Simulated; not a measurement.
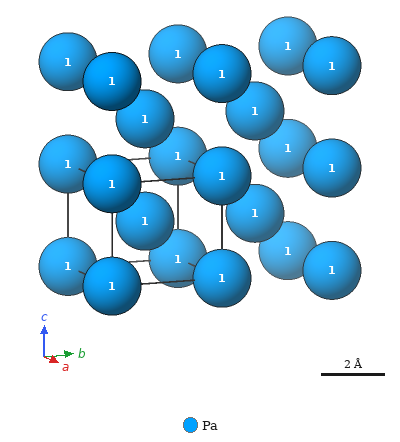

*The input geometry (spheres-only view of the cell 2 times as large as that of the calculation, set on its symmetry axes, repeated 1 × 2 × 2, seen slightly off an axis; atoms are numbered from 1 in the order of the input).*

**Run report: Pa, single-point calculation**

System: Pa (I4/mmm, 1 atom in the cell).
Method: DFT PBE, scalar-relativistic, plane waves, PAW, no spin polarisation.

The structure was built on a prototype by a generator; it need not be a known phase. Figures and captions count atoms from 1; the log counts them from 0 in places.

What the program printed
```
band count auto-derived: 16 (N_el = 13.0; filled up to band 7; 11 by the electrons, moments and atoms)
Engine: dft, aarch64-unknown-linux-gnu
Pseudopotentials: kind: paw
Pseudopotential: Pa, paw, valence charge 13, recommended cutoff 420 eV (normal), Pa.paw
Functional definition: PBE
  parameter kappa = 0.804
  parameter beta = 0.06672455060314922
  exchange = pbe_x(kappa = kappa, mu = beta*pi^2/3)
  correlation = pbe_c(beta = beta)
Crystal: 1 atoms, lattice volume = 24.415 Å³
Basis set: ecut = 420 eV, 489 PW (Γ), exchange–correlation on 48×48×48 points (8 copies of the dense FFT grid, shifted against one another)
Bands: 16, of which v1, the nominal top of the filled ones, is band 7 counted from 1 (6 counted from 0)
Symmetry: 16 space group operations
Space group: I4/mmm (ITA 139), of the structure as read, at distance tolerance 2.9e-5 Å
k-points: 480 of 5832
Non-local potential: Pa, projectors of the file, l = 0: 3, l = 1: 2, l = 2: 2, l = 3: 3
PAW form: soft (Blöchl's): semilocal exchange-correlation on the pseudo side does not see the compensation charge
PAW one-centre angular grid: Pa, 590 points (default); XC on 64 Gauss nodes
Initial density: superposition of atomic densities (neutral atoms: chi_scale 0, normalization atom), corrected by the library's trained network
Initial wavefunctions: pseudopotential atomic-orbital guess
Functional: x = pbe(κ = 0.804, μ = 0.2195149727645171), c = pbe(β = 0.06672455060314922)
SCF iter   1: F=—  HF=-13647.764785 eV  |F-HF|=—  |Δ(HF+E_count)|=         —  Δρ=1.06e-2  dr2=8.48e-3  ethr=1.77e-3  ⟨swp⟩=5.5  Hψ=42573  notcnv=0
preconditioner: auto → none  [metal: Δε(μ)=0.005 eV  Ē_g=13.515 eV  σ=0.150 eV  W_gap=0.02  n_scr=4 (ndim 8)  ℏωp=24.9 eV  f_vac=0.000  D(μ)=2.46/eV (n_scr^D=34)  sad-step TF]
SCF iter   2: F=—  HF=-13647.768814 eV  |F-HF|=—  |Δ(HF+E_count)|=   4.03e-3  Δρ=6.48e-3  dr2=3.84e-3  ethr=6.53e-5  ⟨swp⟩=1.0  Hψ=11537  notcnv=0
SCF iter   3: F=—  HF=-13647.770456 eV  |F-HF|=—  |Δ(HF+E_count)|=   1.64e-3  Δρ=3.06e-4  dr2=1.94e-5  ethr=2.96e-5  ⟨swp⟩=2.1  Hψ=9326  notcnv=0
SCF iter   4: F=—  HF=-13647.770460 eV  |F-HF|=—  |Δ(HF+E_count)|=   4.17e-6  Δρ=4.55e-5  dr2=2.01e-7  ethr=1.49e-7  ⟨swp⟩=2.5  Hψ=10086  notcnv=0
iter 5 did not close the SCF: its close was put off for the readings that it lacked (scf_convergence_deferred on its scf_iter line)
SCF iter   5: F=-13647.770460 eV  HF=-13647.770460 eV  |F-HF|=8.47e-9  |Δ(HF+E_count)|=   4.42e-8  Δρ=7.71e-6  dr2=1.24e-8  ethr=1.54e-9  ⟨swp⟩=2.6  Hψ=10218  notcnv=0
SCF iter   6: F=-13647.770460 eV  HF=-13647.770460 eV  |F-HF|=1.64e-9  |Δ(HF+E_count)|=   2.98e-9  Δρ=3.28e-6  dr2=2.26e-9  ethr=9.52e-11  ⟨swp⟩=8.8  Hψ=39935  notcnv=0
SCF 1 converged in 6 iterations: F = -13647.770460 eV  dr2 = 2.26e-9
  greatest PAW one-centre occupation: 0.985 electrons in one spin orbital (limit 2), on the Pa atom at site 0 (counted from 0), in its partial waves of l = 0
SCF converged after 6 iterations
Free energy (F): -13647.770460 eV
Harris-Foulkes:  -13647.770460 eV  (|F-HF|=1.64e-9)
Internal energy: -13647.742580 eV  (E = F + TS)
E sigma→0 (E₀):  -13647.756520 eV
Entropy (-TS):   -0.027879 eV (-27.879 meV/atom)
Fermi energy:    20.570340 eV
--- Per-component energies (eV) ---
  E_band       = 68.703872
  E_kinetic    = 252.313273
  E_local      = -272.273107  (includes V_loc(G=0)·N_el)
  E_nonlocal   = 190.293443
  E_hartree    = 89.869511
  E_xc         = -236.720761
  E_vxc        = -180.700324  (∫ρ·V_xc dr)
  E_paw        = -12460.386779  (= ΣΔE_a)
  E_vpaw       = -100.668642  (= ΣTr[D̂ρ^β])
  E_aug_tail   = 0.000003  (compensation charges beyond the density's cutoff)
  E_ewald      = -1210.838164
  E_smearing   = -0.027879  (= −TS)
  E_closure    = 0.000000  (closes the sum)
  Σ components = -13647.770460   (vs F -13647.770460, Δ=0.00e0)
--- Forces (eV/Å), atoms counted from 1 ---
  atom   1  Pa     0.00000000    -0.00000000     0.00000000
  max |Σ_I F_I| component: 4.93e-32 eV/Å
--- Stress (GPa, compression-positive) ---
        5.580060       0.000000       0.000000
        0.000000       5.580060       0.000000
        0.000000       0.000000      -6.404396
  P = ⅓ Tr σ = 1.5852 GPa (15.852 kbar)
--- Band table (eV; the first three rows and the last of 480) ---
  k-point 0: bands = ["-21.3280", "4.1645", "4.1645", "4.4010", "15.9432", "20.2041", "20.2041", "20.8659", "20.9340", "22.6113", "22.6113", "23.1342", "23.1342", "23.2852", "23.5697", "24.1797"]
  k-point 1: bands = ["-21.3143", "3.9981", "4.1695", "4.3675", "16.1430", "20.0879", "20.2008", "20.8656", "21.0631", "22.5983", "22.6286", "22.7576", "23.1078", "23.3758", "24.0112", "24.1865"]
  k-point 2: bands = ["-21.2746", "3.5472", "4.1841", "4.2724", "16.6581", "19.9081", "20.1922", "20.8648", "21.2905", "22.3948", "22.5675", "22.7188", "23.0335", "23.3840", "24.2046", "24.8244"]
  k-point 479: bands = ["-20.4567", "1.2478", "1.2478", "2.3158", "16.4701", "16.9524", "20.9261", "21.7287", "21.7287", "21.8566", "23.0104", "23.0104", "23.0619", "30.6936", "30.6936", "31.3473"]
```

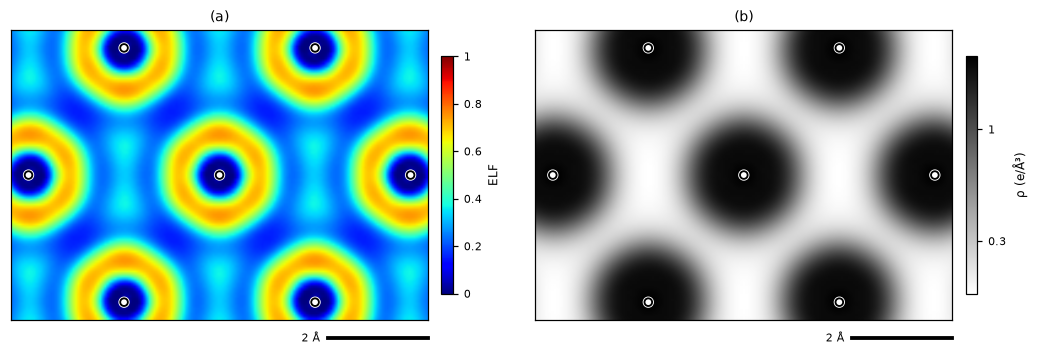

*(a) electron localisation function; (b) valence charge density (pseudo) on the (101̄) plane of the conventional cell. Circles mark the nuclei in the plane (Pa).*

The plane passes through Pa nuclei. Pa–Pa (3.18 Å): ρ at the midpoint is about 0.26 e/Å³; the ELF is about 0.15 at the midpoint; no shared electron pair. Away from the nuclei the density in this plane falls to 0.17 e/Å³ at its lowest. The strong features right at Pa lie inside the PAW spheres (semicore, d or f shells) and say nothing about bonding. The fields are those of the smooth PAW valence density.

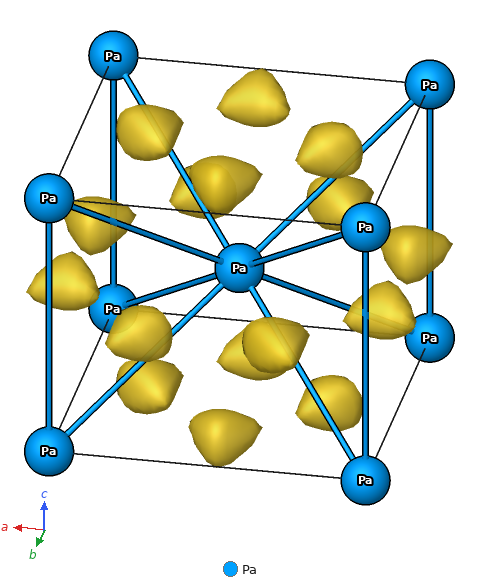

*Isosurface of the electron localisation function at 0.4 (yellow), seen at an oblique angle. Only the valence region is drawn (cores and ρ < 0.01 e/Å³ removed). Sticks mark near contacts. The outline is the cell set on symmetry axes.*

Values along the shortest contacts: Pa–Pa (3.18 Å): the ELF is about 0.15 at the midpoint; no shared electron pair. Pa–Pa (3.35 Å): the ELF is about 0.15 at the midpoint (no shared electron pair).

This output came from the following input.

Input file
```yaml
crystal:
  lattice:
    - [-1.9083, 1.9083, 1.6761]
    - [1.9083, -1.9083, 1.6761]
    - [1.9083, 1.9083, -1.6761]
  atoms:
    - { symbol: Pa, position: [0.0, 0.0, 0.0] }
basis:
  ecutwfc: 420
kpoints:
  mp_grid: { grid: [18, 18, 18] }
hamiltonian:
  xc: pbe
scf:
  occupations: { method: gaussian, width: 0.15 }
output:
  forces: true
  stress: true
  eigenvalues: true
  write_density: true
  write_potential: true
  elf: true
  volumetric_format: npy
```

Command:
```bash
dft run input.yaml --threads 2 --pin off --max-ram 5120MiB --backend cpu --events-out ev --progress --plain --runs-dir out
```

Key numbers

```csv
quantity,value
outcome,converged
space group (tolerance 0.01 Å),I4/mmm (139)
electrons treated,13
free energy,−13647.7705 eV
Fermi energy,20.570 eV
gap on the k-point mesh,none (metallic)
pressure,1.59 GPa
largest force (length of the vector),under 0.001 eV/Å
hardware,"2 threads of Arm Neoverse V2, 24 GiB of memory available, shared host"
wall time,4.8 s (CPU time 9.4 s)
peak memory,0.45 GiB
```

Spin–orbit coupling is left out, which matters for Pa.
